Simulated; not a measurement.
# Tl2S (model cell, started as antifluorite): a soft mode frozen in, part 3 of 3

Wanted: the energy along a soft mode of Tl2S (model cell, started as antifluorite) and the structure at the end.

DFT LDA, scalar-relativistic, plane waves, PAW.

So far. Step 4 (The mode frozen in, largest atomic shift 0.45 Å): The run ends at a pressure of 0.35 GPa, with forces up to 0.42 eV/Å. Step 5 (Energy along the mode, all amplitudes (two of the runs …): The lowest of the steps tried is at 0.45 Å, 9.65 meV/atom below the parent; the bottom of the well need not coincide with a step. The relaxed cell has a, b, c = 3.866, 6.940, 6.303 Å (conventional setting).

The structure was built from a prototype and need not be the compound's stable phase.

### 7. Modes of the new phase, k-mesh 6×6×6

A relaxed structure may still be a saddle point, so its zone-centre modes are computed. No field response is asked, since the mesh shows no gap.

Input file input.yaml:

```yaml
crystal:
  lattice:
    - [0.0, -4.4571734568, -4.4571734568]
    - [0.0, 2.733883348, -2.733883348]
    - [6.940047888, 0.0, 0.0]
  atoms:
    - { symbol: S, position: [0.6523557529, 0.5, 0.5] }
    - { symbol: S, position: [-0.1523557529, 1.0, 0.0] }
    - { symbol: Tl, position: [0.0243422456, 0.5, 0.7429436351] }
    - { symbol: Tl, position: [0.4756577544, 0.0, 0.2429436351] }
    - { symbol: Tl, position: [0.0243422456, 0.5, 0.2570563649] }
    - { symbol: Tl, position: [0.4756577544, 0.0, 0.7570563649] }
kpoints:
  mp_grid: { grid: [6, 6, 6] }
hamiltonian:
  xc: lda
scf:
  occupations: { method: gaussian, width: 0.01 }
output:
  eigenvalues: true
phonons:
  method: dfpt
```

Launch:

```bash
> dft run input.yaml --threads 4 --pin off --max-ram 7168MiB --backend cpu --events-out ev --progress --plain --runs-dir out
```

Numbers of over 12 decimals in the logs are rounded to 6 here.

What it wrote:

```text
[...]
Crystal: 6 atoms, lattice volume = 169.134 Å³
Basis set: ecut = 420 eV, 3319 PW (Γ), exchange–correlation on 96×60×96 points (8 copies of the dense FFT grid, shifted against one another)
Bands: 39, of which v1, the nominal top of the filled ones, is band 32 counted from 1 (31 counted from 0)
Symmetry: 8 space group operations
k-points: 112 of 216 (irreducible under 1 space group operation, time reversal used)
[...]
SCF iter   1: F=—  HF=-46326.879785 eV  |F-HF|=—  |Δ(HF+E_count)|=         —  Δρ=5.85e-3  dr2=8.02e-2  ethr=1.77e-3  ⟨swp⟩=6.5  Hψ=17073  notcnv=0
[...]
SCF iter  11: F=-46326.856949 eV  HF=-46326.856949 eV  |F-HF|=7.28e-12  |Δ(HF+E_count)|=  7.28e-12  Δρ=4.68e-8  dr2=4.63e-12  ethr=1.00e-12  ⟨swp⟩=9.6  Hψ=22044  notcnv=0
SCF 1 converged in 11 iterations: F = -46326.856949 eV  dr2 = 4.63e-12
[...]
DFPT response loops at Γ: preconditioner auto → Kerker (q_TF=auto, 2.320 Å⁻¹) (partly filled bands, converged f_vac=0.018); β = 1.00, the filter's whole step (`scf.mixing.beta` (0.50) is not read by the response loops under this deck's `scf.mixing.preconditioner`; to damp them name `kerker` or `kerker_dos`, under which they read `scf.mixing.beta`, and type it under 1.00, their step now; both keys bind the ground state too); Broyden in place of MSR1
SCF converged after 11 iterations
Free energy (F): -46326.856949 eV
[...]
Internal energy: -46326.856840 eV  (E = F + TS)
E sigma→0 (E₀):  -46326.856894 eV
Entropy (-TS):   -0.000109 eV (-0.018 meV/atom)
Fermi energy:    7.782294 eV
[...]
--- Band table (eV; the first three rows and the last of 112) ---
  k-point 0: bands = [... 28 lower, 5.6573, 6.3754, 6.5417, 6.6554, 8.2420, 8.7726, 11.3301, 11.8038, ... 3 higher]
  k-point 1: bands = [... 28 lower, 5.7060, 6.1074, 6.3291, 7.0922, 8.2357, 9.2944, 11.3456, 11.6697, ... 3 higher]
  k-point 2: bands = [... 28 lower, 5.7318, 5.8393, 6.2004, 7.2321, 8.7590, 10.1683, 11.4133, 11.4372, ... 3 higher]
  k-point 111: bands = [... 28 lower, 6.1679, 6.1679, 6.1879, 6.1879, 8.3043, 8.3043, 10.4780, 10.4780, ... 3 higher]
--- Phonons (Γ-DFPT): 4 representative perturbations + reference, on 112 of 216 k-points (Σ response iterations 12) ---
  k mesh reduced under 1 symmetry operation, with k and −k counted as one. Each operation leaves every solved perturbation unchanged. A smaller set is not used because it would not reduce the number of displacements times k-points to solve
  ASR residual: 7.928e-5 → 0.000e0 eV/Å²; symmetrization residual: 1.592e-5 eV/Å²
  ASR residual per site (eV/Å²): 2.94e-5 2.94e-5 7.93e-5 7.93e-5 7.93e-5 7.93e-5
  Γ frequencies (cm⁻¹): 0.00 0.00 0.00 33.18 35.86 37.81 41.24 45.88 50.73 62.52 82.15 87.21 145.00 152.29 160.02 166.34 174.52 222.85
  non-analytic LO–TO correction: not included (Born effective charges unavailable; polar crystals: no LO–TO splitting at Γ)
```

The job ended after 2.6 min (4 threads of AMD EPYC 7R43, shared host; peak memory 2.3 GiB; 8.8 min of CPU time).

This step gave:

```
sum-rule residual before enforcement                    : 7.93e-5 eV/Å²
point group                                             : mmm
highest optical mode at the zone centre (no LO-TO term) : 222.8 cm⁻¹
lowest optical zone-centre mode                         : 33.18 cm⁻¹
```

Without the LO-TO term. Patterns of degenerate modes are one choice out of their space. Modes at Γ, with each element's share of the kinetic energy:

```csv
mode,frequency (cm⁻¹),symmetry,S %,Tl %
1,0.0,acoustic,7,93
2,0.0,acoustic,7,93
3,0.0,acoustic,7,93
4,33.2,B3g,1,99
5,35.9,B2u,1,99
6,37.8,Au,0,100
7,41.2,B2g,5,95
8,45.9,Ag,12,88
9,50.7,B1g,0,100
10,62.5,B3g,3,97
11,82.2,Ag,0,100
12,87.2,B1u,0,100
13,145.0,B2u,92,8
14,152.3,B3u,93,7
15,160.0,B2g,95,5
16,166.3,Ag,88,12
17,174.5,B1u,93,7
18,222.8,B3g,95,5
```

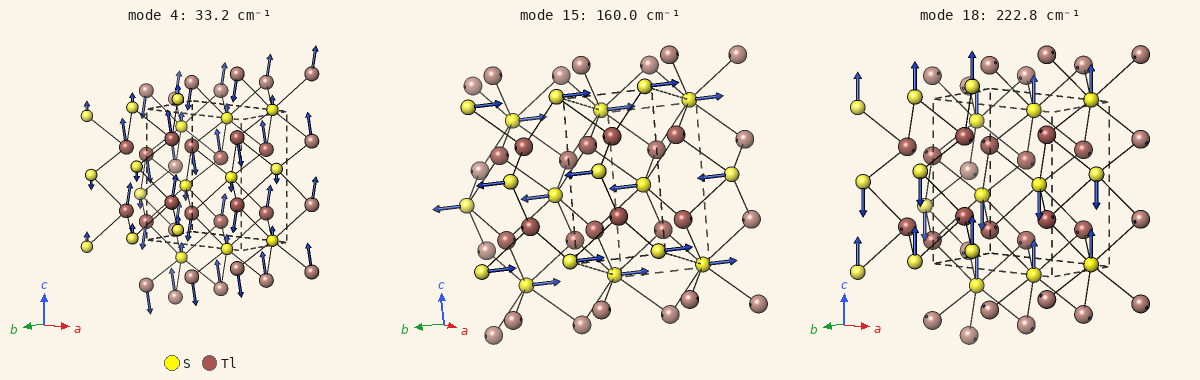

Displacement patterns of modes 4, 15 and 18 at Γ; arrows are exaggerated. 1×2×1 cells are drawn. Some periodic images of atoms are drawn too.

Before it was imposed, the acoustic sum rule was missed by 7.9e-5 eV/Å². Small misses are needed for a sound result but don't prove that mesh and cutoff are converged. The lowest optical mode is real, 33.2 cm⁻¹.

### 8. Summary of results

| Item | Value |
| --- | --- |
| unstable mode of the parent | q = (0, -0.5, -0.5), 64i cm⁻¹ |
| depth at the lowest point sampled | 9.65 meV/atom |
| largest atomic shift at that point | 0.45 Å |
| space group reached (within 0.01 Å) | Pmmn |
| energy gained over the parent (first relaxation, on the mesh of the frozen mode) | 93.8 meV/atom |
| volume per atom, phase reached | 28.2 Å³ |
| lowest optical zone-centre mode, phase reached | 33.2 cm⁻¹ |
| highest optical mode at the zone centre (no LO-TO term), phase reached | 223 cm⁻¹ |

Along this mode the structure falls into Pmmn, 93.8 meV/atom below the parent. At the parent's cell the well is 9.647 meV/atom deep on the steps tried, with its lowest point at a shift of 0.45 Å. Relaxing atoms and cell changes the gain by +84.15 meV/atom against the lowest step (energies at zero smearing). Most of the total comes from this relaxation. The new phase has no imaginary mode at the zone centre of its cell; other wavevectors were not checked. Of the 3 patterns followed to their end from this parent, this one reaches the lowest energy. Each path keeps the symmetry of its pattern, so a lower phase may lie along a pattern not tried. With no gap, or one that is small against the smearing, the frequencies hang on the k mesh and the smearing, most of all near Kohn anomalies. The program warns that the interpolation holds no quadrupole term, so branches close to Γ can be off in this crystal. In at least one run the field response is not settled by the k meshes in reach, so its dielectric tensor, Born charges and longitudinal modes are rough. The program warns that the k mesh may not settle the response. Spin-orbit coupling is left out, which can matter for the heavy elements here. The starting cell was built on a prototype and not taken from a measurement, so the phase need not exist.

[Logs are printed without paths, hosts, clocks, repeated set-up lines and the standing remarks that a program may print on its own settings, such as how far it seeks lower states.]

[Hosts, paths, dates, database ids (printed as entryN), source tags and the programs' standing remarks are cut or masked in the printed files.]
